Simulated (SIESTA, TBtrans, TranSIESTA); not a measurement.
# 7 atomic layers of AlAs(001), As-terminated, between Pd(100) leads (relaxed at zero bias, lead layers held): electron transport, part 3 of 3

A study of how the conductance of 7 atomic layers of AlAs(001), As-terminated, between Pd(100) leads (relaxed at zero bias, lead layers held) changes with the level of theory. The current runs along the third cell vector; the first and last atoms are layers of the leads.

SIESTA 5.4.2, TranSIESTA 5.4.2 and TBtrans 5.4.2; PBE, numerical atomic orbitals (DZP), PseudoDojo norm-conserving files converted to PSML; other levels are named step by step (the session's first sound run).

So far, conductance (G₀): step 6 (transmission at zero bias) 0.122. Also open channels of the lead: step 6 3.16.

In doubt: a PseudoDojo file used here is known to give poor structures and forces (steps 7, 8, 11, 12), which bears on pressures, cells, forces and phonons.

**7. The junction at zero bias, case basis SZP, periodic cell**

This step: PBE, numerical atomic orbitals (SZP), PseudoDojo norm-conserving files converted to PSML; periodic run of the junction (SIESTA 5.4.2).

Changed here: basis SZP, periodic cell. A smaller basis is cheaper as a rule and a larger one more complete; the conductance shows what that is worth. The electrode was run again at this level first.

DEV.fdf

```
SystemLabel DEV
NumberOfAtoms 33
NumberOfSpecies 3
%block ChemicalSpeciesLabel
  1 46 Pd
  2 33 As
  3 13 Al
%endblock ChemicalSpeciesLabel
LatticeConstant 1.0 Ang
%block LatticeVectors
  3.940000 0.000000 0.000000
  0.000000 3.940000 0.000000
  0.000000 0.000000 36.023043
%endblock LatticeVectors
AtomicCoordinatesFormat Ang
%block AtomicCoordinatesAndAtomicSpecies
  0.000000 0.000000 0.985000 1
  1.970000 1.970000 0.985000 1
  1.970000 0.000000 2.955000 1
  0.000000 1.970000 2.955000 1
  0.000000 0.000000 4.925000 1
  1.970000 1.970000 4.925000 1
  1.970000 0.000000 6.895000 1
  0.000000 1.970000 6.895000 1
  0.000000 0.000000 8.900222 1
  1.970000 1.970000 8.850832 1
  1.970000 -0.000000 10.825780 1
  -0.000000 1.970000 10.943877 1
  0.000000 0.000000 12.526812 2
  1.970000 -0.000000 14.065698 3
  1.970000 1.970000 15.543297 2
  0.000000 1.970000 17.026045 3
  0.000000 -0.000000 18.509163 2
  1.970000 -0.000000 19.986962 3
  1.970000 1.970000 21.526813 2
  1.970000 -0.000000 23.229038 1
  -0.000000 1.970000 23.110844 1
  0.000000 0.000000 25.203311 1
  1.970000 1.970000 25.154498 1
  1.970000 0.000000 27.148916 1
  -0.000000 1.970000 27.163213 1
  0.000000 0.000000 29.128043 1
  1.970000 1.970000 29.128043 1
  1.970000 0.000000 31.098043 1
  0.000000 1.970000 31.098043 1
  0.000000 0.000000 33.068043 1
  1.970000 1.970000 33.068043 1
  1.970000 0.000000 35.038043 1
  0.000000 1.970000 35.038043 1
%endblock AtomicCoordinatesAndAtomicSpecies
XC.Functional GGA
XC.Authors PBE
PAO.BasisSize SZP
PAO.EnergyShift 0.01 Ry
PAO.SplitNorm 0.15
Mesh.Cutoff 300 Ry
ElectronicTemperature 300 K
Spin non-polarized
MaxSCFIterations 200
SCF.MustConverge true
SCF.DM.Tolerance 0.0001
SCF.H.Tolerance 0.001 eV
SCF.Mixer.Method Pulay
SCF.Mixer.Weight 0.05
SCF.Mixer.History 10
WriteMullikenPop 1
%block kgrid.MonkhorstPack
  8 0 0 0.0
  0 8 0 0.0
  0 0 2 0.0
%endblock kgrid.MonkhorstPack
%block TS.Elecs
  Left
  Right
%endblock TS.Elecs
%block TS.Elec.Left
  HS ELEC.TSHS
  DM-init bulk
  chemical-potential Left
  semi-inf-direction -A3
  electrode-position 1
  bulk true
  Eta 0.0001 eV
  Out-of-core true
  tbt.Out-of-core false
%endblock TS.Elec.Left
%block TS.Elec.Right
  HS ELEC.TSHS
  DM-init bulk
  chemical-potential Right
  semi-inf-direction +A3
  electrode-position end -1
  bulk true
  Eta 0.0001 eV
  Out-of-core true
  tbt.Out-of-core false
%endblock TS.Elec.Right
%block TS.ChemPots
  Left
  Right
%endblock TS.ChemPots
%block TS.ChemPot.Left
  mu V/2
  contour.eq
    begin
      C-Left
      T-Left
    end
%endblock TS.ChemPot.Left
%block TS.Contour.C-Left
  part circle
  from -110.0 eV + V/2 to -10 kT + V/2
  points 40
  method g-legendre
%endblock TS.Contour.C-Left
%block TS.Contour.T-Left
  part tail
  from prev to inf
  points 10
  method g-fermi
%endblock TS.Contour.T-Left
%block TS.ChemPot.Right
  mu -V/2
  contour.eq
    begin
      C-Right
      T-Right
    end
%endblock TS.ChemPot.Right
%block TS.Contour.C-Right
  part circle
  from -110.0 eV - V/2 to -10 kT - V/2
  points 40
  method g-legendre
%endblock TS.Contour.C-Right
%block TS.Contour.T-Right
  part tail
  from prev to inf
  points 10
  method g-fermi
%endblock TS.Contour.T-Right
TS.Elecs.Neglect.Principal true
TS.Contours.Eq.Pole 2.5 eV
%block TS.Contours.nEq
  neq
%endblock TS.Contours.nEq
%block TS.Contour.nEq.neq
  part line
  from -|V|/2 - 5 kT to |V|/2 + 5 kT
  delta 0.02 eV
  method mid-rule
%endblock TS.Contour.nEq.neq
Diag.ParallelOverK true
SaveElectrostaticPotential true
DM.UseSaveDM true
SolutionMethod diagon
TS.HS.Save true
```

Launch:

```console
> OMP_NUM_THREADS=1 mpirun -n 4 siesta DEV.fdf > szp.scf0.out
```

The log of the run:

```text
[...]
initatomlists: Number of atoms, orbitals, and projectors:     33   421   594
siesta: k-grid: Number of k-points = 77
Attempting to read DM from file... Failed...
InitMesh: MESH = 48 x 48 x 384 = 884736
[...]
iscf     Eharris(eV)        E_KS(eV)     FreeEng(eV)     dDmax    Ef(eV) dHmax(eV)
[...]
scf:   29  -107553.085559  -107553.085559  -107553.223750  0.000045 -5.372841  0.002686
   scf:   30  -107553.085560  -107553.085560  -107553.223751  0.000021 -5.372815  0.002512
   scf:   31  -107553.085557  -107553.085558  -107553.223751  0.000030 -5.372736  0.001335
   scf:   32  -107553.085558  -107553.085558  -107553.223751  0.000021 -5.372692  0.000699
[...]
SCF Convergence by DM+H criterion
max |DM_out - DM_in|         :     0.0000214665
max |H_out - H_in|      (eV) :     0.0006990774
SCF cycle converged after 32 iterations
siesta:         Total = -107553.085558
siesta:         Fermi =      -5.372692
Job completed
```

Wall time 4.4 min (4 MPI ranks of Arm Neoverse V1, shared host); peak memory 1.4 GiB.

Counted from each run's Fermi level, the end layer's on-site energies lie 0.020 eV from those of the bulk electrode, a small step on average. The largest force on an atom between the electrode layers is 0.55 eV/Å.

**8. Transmission at zero bias**

This step: PBE, numerical atomic orbitals (SZP), PseudoDojo norm-conserving files converted to PSML; Hamiltonian of the periodic cell between leads' self-energies (TBtrans 5.4.2).

TBT.fdf

```
TS.Voltage 0 eV
TBT.HS DEV.TSHS
%block TBT.k
  14 0 0 0.0
  0 14 0 0.0
  0 0 1 0.0
%endblock TBT.k
%block TBT.Contour.line
  from -0.62 eV to 0.62 eV
  delta 0.04 eV
  method mid-rule
%endblock TBT.Contour.line
TBT.T.Bulk true
TBT.DOS.Gf true
TBT.T.Eig 0
TBT.Elecs.Eta 0.0001 eV
%include DEV.fdf
```

Launch:

```console
> OMP_NUM_THREADS=1 mpirun -n 4 tbtrans TBT.fdf > szp.tbt0.out
```

The log of the run:

```text
[set-up: chosen lines alone; mixer, timer, moment and ruler lines and repeats of a warning are left out throughout]
                           *  WELCOME TO TBtrans  *
reinit: Reading from file TBT.fdf
reinit: System Label: DEV
tbt: Number of transport k-points = 100
tbt: Electronic temperature (reference)             =  300.0000 K
tbt: No applied bias
tbt:           >> Electrodes <<
tbt: >> Left
tbt:   Chemical shift                               =    0.000000 eV
tbt:   Electronic temperature                       =  300.000000 K
[...]
tbt:   Electronic temperature                       =  300.000000 K
tbt:   Electrode self-energy imaginary Eta          =  0.1000E-03 eV
ts:              >> TBtrans contour <<
 Left principal cell is perfect!
 Right principal cell is perfect!
Region (17): [A]-device
  [ 9 -- 25 ]
  [ 1 -- 8 ]
  [ 9 -- 14 ]
  [ 26 -- 33 ]
  [ 19 -- 25 ]
Region (3): [TRI] device region
tbt: [memory] sum of electrode and sparse: 8.982 MB
tbt: Estimated file size of DEV.TBT.nc: 5.023 MB
[...]
Currents (ensure entire Fermi function window):
Left -> Right, V [V] / I [A]:  0.00000     V /  0.00000     A
Left -> Right, V [V] / P [W]:  0.00000     V /  0.00000     W
```

Elapsed: 99 s, on 4 MPI ranks; peak memory 0.22 GiB.

One spin. Transmission against energy, zero at the Fermi level:

```csv
energy (eV),transmission
-0.600,0.0894
-0.520,0.0960
-0.400,0.104
-0.320,0.141
-0.240,0.138
-0.160,0.154
-0.120,0.138
-0.040,0.118
0.000,0.111
0.040,0.113
0.120,0.104
0.240,0.0697
0.320,0.0564
0.400,0.0478
0.520,0.0975
0.560,0.0981
0.600,0.0846
```

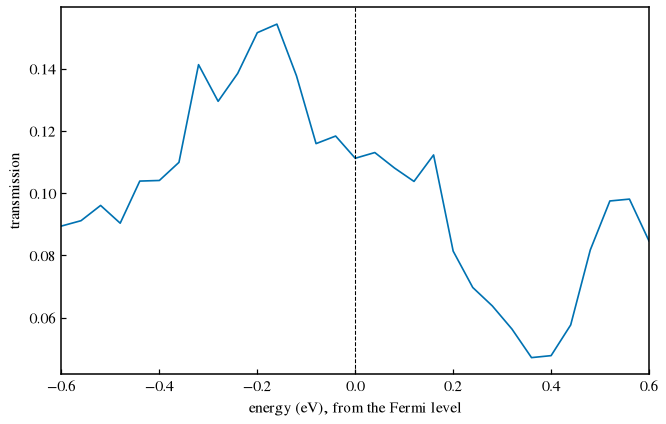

Transmission against energy.

The conductance is 0.114 G0, 6.4 % under that of the case periodic cell. Per area that is a resistance of 0.0176 Ω µm².

**9. Self-consistent junction, 0 V, case functional LDA, periodic cell**

This step: LDA, numerical atomic orbitals (DZP), PseudoDojo norm-conserving files converted to PSML; periodic run of the junction (SIESTA 5.4.2).

Changed here: functional LDA, periodic cell. The functional moves the levels of the channel against the Fermi level. The electrode was run again at this level first.

Edit DEV.fdf of step 7 so:

```diff
@@ -50,5 +50,5 @@
 %endblock AtomicCoordinatesAndAtomicSpecies
-XC.Functional GGA
-XC.Authors PBE
-PAO.BasisSize SZP
+XC.Functional LDA
+XC.Authors PW92
+PAO.BasisSize DZP
 PAO.EnergyShift 0.01 Ry
```

Launch:

```console
> OMP_NUM_THREADS=1 mpirun -n 4 siesta DEV.fdf > lda.scf0.out
```

The log of the run:

```text
[...]
initatomlists: Number of atoms, orbitals, and projectors:     33   605   594
siesta: k-grid: Number of k-points = 77
Attempting to read DM from file... Failed...
InitMesh: MESH = 48 x 48 x 384 = 884736
[...]
iscf     Eharris(eV)        E_KS(eV)     FreeEng(eV)     dDmax    Ef(eV) dHmax(eV)
[...]
scf:   31  -107182.769204  -107182.769204  -107182.904362  0.000013 -5.241781  0.002146
   scf:   32  -107182.769201  -107182.769202  -107182.904363  0.000011 -5.241766  0.001348
   scf:   33  -107182.769197  -107182.769200  -107182.904363  0.000011 -5.241761  0.001082
   scf:   34  -107182.769197  -107182.769198  -107182.904363  0.000008 -5.241769  0.000699
[...]
SCF Convergence by DM+H criterion
max |DM_out - DM_in|         :     0.0000083722
max |H_out - H_in|      (eV) :     0.0006986773
SCF cycle converged after 34 iterations
siesta:         Total = -107182.769198
siesta:         Fermi =      -5.241769
Job completed
```

Wall time 11 min (4 MPI ranks); peak memory 1.6 GiB.

Counted from each run's Fermi level, the end layer's on-site energies lie 0.013 eV from those of the bulk electrode, a small step on average. The largest force on an atom between the electrode layers is 0.55 eV/Å.

**10. Transmission at zero bias**

This step: LDA, numerical atomic orbitals (DZP), PseudoDojo norm-conserving files converted to PSML; Hamiltonian of the periodic cell between leads' self-energies (TBtrans 5.4.2).

TBT.fdf is that of step 8.

Launch:

```console
> OMP_NUM_THREADS=1 mpirun -n 4 tbtrans TBT.fdf > lda.tbt0.out
```

The log of the run:

```text
[set-up: chosen lines alone; mixer, timer, moment and ruler lines and repeats of a warning are left out throughout]
                           *  WELCOME TO TBtrans  *
reinit: Reading from file TBT.fdf
reinit: System Label: DEV
tbt: Number of transport k-points = 100
tbt: Electronic temperature (reference)             =  300.0000 K
tbt: No applied bias
tbt:           >> Electrodes <<
tbt: >> Left
tbt:   Chemical shift                               =    0.000000 eV
tbt:   Electronic temperature                       =  300.000000 K
[...]
tbt:   Electronic temperature                       =  300.000000 K
tbt:   Electrode self-energy imaginary Eta          =  0.1000E-03 eV
ts:              >> TBtrans contour <<
 Left principal cell is perfect!
 Right principal cell is perfect!
Region (17): [A]-device
  [ 9 -- 25 ]
  [ 1 -- 8 ]
  [ 9 -- 14 ]
  [ 26 -- 33 ]
  [ 19 -- 25 ]
Region (3): [TRI] device region
tbt: [memory] sum of electrode and sparse: 14.229 MB
tbt: Estimated file size of DEV.TBT.nc: 7.200 MB
[...]
Currents (ensure entire Fermi function window):
Left -> Right, V [V] / I [A]:  0.00000     V /  0.00000     A
Left -> Right, V [V] / P [W]:  0.00000     V /  0.00000     W
```

Run time: 4.9 min. Hardware: 4 MPI ranks; peak memory 0.23 GiB.

One spin. Table of transmission by energy, zero at the Fermi level:

```csv
energy (eV),transmission
-0.600,0.0899
-0.480,0.0890
-0.320,0.140
-0.200,0.169
-0.080,0.152
0.000,0.151
0.080,0.129
0.200,0.114
0.320,0.0642
0.480,0.109
0.520,0.115
0.600,0.0739
```

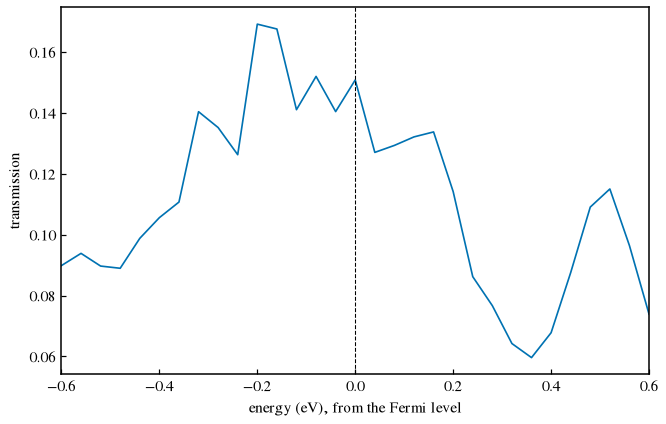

Transmission against energy.

The conductance is 0.141 G0, 16 % over that of the case periodic cell. Per area that is a resistance of 0.0142 Ω µm².

**11. The junction at zero bias**

This step: PBE, numerical atomic orbitals (DZP), PseudoDojo norm-conserving files converted to PSML; periodic run of the junction (SIESTA 5.4.2).

 The transverse mesh named in this case acts in the transmission step alone.

Edit DEV.fdf of step 9 so:

```diff
@@ -50,4 +50,4 @@
 %endblock AtomicCoordinatesAndAtomicSpecies
-XC.Functional LDA
-XC.Authors PW92
+XC.Functional GGA
+XC.Authors PBE
 PAO.BasisSize DZP
```

Launch:

```console
> OMP_NUM_THREADS=1 mpirun -n 4 siesta DEV.fdf > dense.scf0.out
```

The log of the run:

```text
[...]
initatomlists: Number of atoms, orbitals, and projectors:     33   605   594
siesta: k-grid: Number of k-points = 77
Attempting to read DM from file... Failed...
InitMesh: MESH = 48 x 48 x 384 = 884736
[...]
iscf     Eharris(eV)        E_KS(eV)     FreeEng(eV)     dDmax    Ef(eV) dHmax(eV)
[...]
scf:   31  -107563.810723  -107563.810726  -107563.942217  0.000025 -5.045220  0.004481
   scf:   32  -107563.810740  -107563.810733  -107563.942218  0.000058 -5.045182  0.001254
   scf:   33  -107563.810736  -107563.810735  -107563.942219  0.000019 -5.045161  0.001195
   scf:   34  -107563.810731  -107563.810733  -107563.942219  0.000025 -5.045154  0.000369
[...]
SCF Convergence by DM+H criterion
max |DM_out - DM_in|         :     0.0000252788
max |H_out - H_in|      (eV) :     0.0003692425
SCF cycle converged after 34 iterations
siesta:         Total = -107563.810733
siesta:         Fermi =      -5.045154
Job completed
```

Run time: 11 min. Hardware: 4 MPI ranks; peak memory 1.6 GiB.

Counted from each run's Fermi level, the end layer's on-site energies lie 0.013 eV from those of the bulk electrode, a small step on average.

**12. Transmission at zero bias**

This step: PBE, numerical atomic orbitals (DZP), PseudoDojo norm-conserving files converted to PSML; Hamiltonian of the periodic cell between leads' self-energies (TBtrans 5.4.2).

Edit TBT.fdf of step 10 so:

```diff
@@ -3,4 +3,4 @@
 %block TBT.k
-  14 0 0 0.0
-  0 14 0 0.0
+  28 0 0 0.0
+  0 28 0 0.0
   0 0 1 0.0
```

Launch:

```console
> OMP_NUM_THREADS=1 mpirun -n 4 tbtrans TBT.fdf > dense.tbt0.out
```

The log of the run:

```text
[set-up: chosen lines alone; mixer, timer, moment and ruler lines and repeats of a warning are left out throughout]
                           *  WELCOME TO TBtrans  *
reinit: Reading from file TBT.fdf
reinit: System Label: DEV
tbt: Number of transport k-points = 394
tbt: Electronic temperature (reference)             =  300.0000 K
tbt: No applied bias
tbt:           >> Electrodes <<
tbt: >> Left
tbt:   Chemical shift                               =    0.000000 eV
tbt:   Electronic temperature                       =  300.000000 K
[...]
tbt:   Electronic temperature                       =  300.000000 K
tbt:   Electrode self-energy imaginary Eta          =  0.1000E-03 eV
ts:              >> TBtrans contour <<
 Left principal cell is perfect!
 Right principal cell is perfect!
Region (17): [A]-device
  [ 9 -- 25 ]
  [ 1 -- 8 ]
  [ 9 -- 14 ]
  [ 26 -- 33 ]
  [ 19 -- 25 ]
Region (3): [TRI] device region
tbt: [memory] sum of electrode and sparse: 14.718 MB
tbt: Estimated file size of DEV.TBT.nc: 28.347 MB
[...]
Currents (ensure entire Fermi function window):
Left -> Right, V [V] / I [A]:  0.00000     V /  0.00000     A
Left -> Right, V [V] / P [W]:  0.00000     V /  0.00000     W
```

Elapsed: 19 min, on 4 MPI ranks; peak memory 0.25 GiB.

One spin. The transmission by energy, zero at the Fermi level:

```csv
energy (eV),transmission
-0.600,0.0788
-0.520,0.0868
-0.400,0.0976
-0.320,0.116
-0.240,0.142
-0.120,0.141
-0.080,0.147
-0.040,0.128
0.000,0.126
0.040,0.115
0.120,0.109
0.240,0.104
0.320,0.0689
0.400,0.0672
0.520,0.0798
0.600,0.0724
```

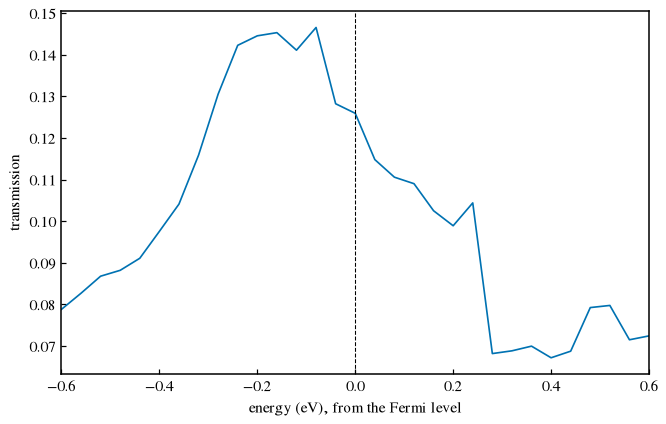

Transmission, plotted against energy.

The conductance is 0.124 G0, 2.2 % over that of the case periodic cell. Per area that is a resistance of 0.0161 Ω µm².

**13. The ladder of levels**

This step: transmission of one junction over levels of basis, functional and code, with cost (SIESTA post-processed).

The levels are set side by side. They share one geometry, unless a row names other leads, so they differ by the settings that each row names.

Times from shared hosts; unsound rungs are left out. Ladder, by row:

```csv
level,program,"T at E_F, sum over listed spins",conductance (G0),r.m.s. of T(E) from the first row,"core-minutes, all zero-bias steps"
periodic cell,TBtrans,0.1253,0.1216,0,67.19
"basis SZP, periodic cell",TBtrans,0.1112,0.1138,0.01164,25.06
"functional LDA, periodic cell",TBtrans,0.1508,0.1409,0.01166,66.27
"periodic cell, transverse k mesh 28×28",TBtrans,0.1259,0.1242,0.01171,123.3
```

1e-10 stands for smaller values and for energies where a level's lead has no channel. Transmission against energy, zero at the Fermi level:

```csv
energy (eV),periodic cell,"basis SZP, periodic cell","functional LDA, periodic cell","periodic cell, transverse k mesh …"
-0.600,0.0836,0.0894,0.0899,0.0788
-0.440,0.0916,0.104,0.0988,0.0911
-0.320,0.129,0.141,0.140,0.116
-0.280,0.124,0.129,0.135,0.131
-0.200,0.161,0.152,0.169,0.145
-0.160,0.155,0.154,0.168,0.145
-0.080,0.151,0.116,0.152,0.147
0.000,0.125,0.111,0.151,0.126
0.160,0.117,0.112,0.134,0.103
0.280,0.0677,0.0638,0.0767,0.0682
0.440,0.0755,0.0577,0.0876,0.0688
0.520,0.103,0.0975,0.115,0.0798
0.600,0.0712,0.0846,0.0739,0.0724
```

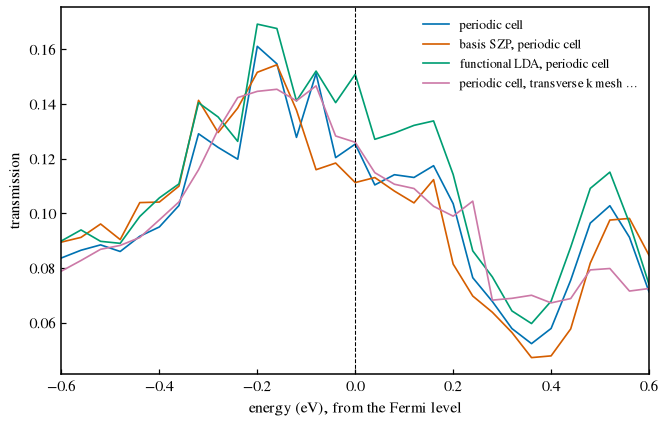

Transmission against energy.

**14. Results**

```json
{
  "conductance, periodic cell": "0.122 G₀",
  "conductance, basis SZP, periodic cell": "0.114 G₀",
  "conductance, functional LDA, periodic cell": "0.141 G₀",
  "conductance, periodic cell, transverse k mesh 28×28": "0.124 G₀",
  "largest force component left on a free atom in the relaxation shown, at its settings": "0.0700 eV/Å"
}
```

**Reading.** The conductance is 0.122 G0 by periodic cell and spans 0.114 (basis SZP, periodic cell) to 0.141 G0 (functional LDA, periodic cell) over the 4 levels of the ladder counted here; side tests aren't counted. So the choice matters moderately. In the case periodic cell the junction passes 3.8 % of what the lead's channels allow. Among rungs that give a conductance the cost spans 25 to 123 core-minutes on shared hosts, where costs within about 30 % count as alike and the number of cycles enters too; among the ladder's rungs the cheapest within 10 % of the conductance by periodic cell is basis SZP, periodic cell, a match at the Fermi level that need not hold over the whole curve. In the case periodic cell T(E) doesn't run one way near the Fermi level; it lies from 0.11 to 0.15 within 0.08 eV. T(E) is not on one transverse mesh throughout (14×14 and 28×28), so differences between cases hold the meshes' errors too. The barrier is strained to the lead's lattice, with one termination and registry; semilocal functionals give it too small a gap. Of the session's 16 records, 4 are not shown: repeated electrode runs and relaxations, cycles of the same form as earlier ones, some side tests of settings, or summaries that rest on unsound runs.

[Logs are printed without paths, hosts, clocks, repeated set-up lines and the standing remarks that a program may print on its own settings, such as how far it seeks lower states.]

[Hosts, paths, dates, database ids (printed as entryN), source tags and the programs' standing remarks are cut or masked in the printed files.]

[The hand estimate by Mott's formula is printed only where it lies within 25 % of the full integral.]
